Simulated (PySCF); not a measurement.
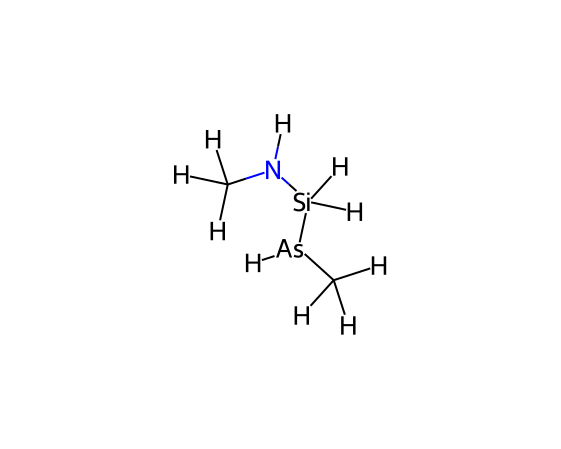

The computed structure is the end point of a GFN2-xTB optimisation. No frequency run is at hand to confirm it as a minimum. Method: B3LYP/pcJ-1 (pcSseg-1 on As), gas phase (PySCF 2.14.0).

Computed properties:

The species is C₂H₁₀AsNSi (`CN[SiH2][AsH]C`).
- dipole moment: 0.81 D

The geometry is semi-empirical. Around As, Si such bond lengths and angles can be off by a tenth of an ångström or more and by several degrees, and values that hang on the shape move with them.

Run time: the PySCF run behind this (15 atoms in its input) took 2.3 min (wall time) on one thread of Arm Neoverse N1, with a peak memory of 1 GiB. The host was shared, so the time is rough.
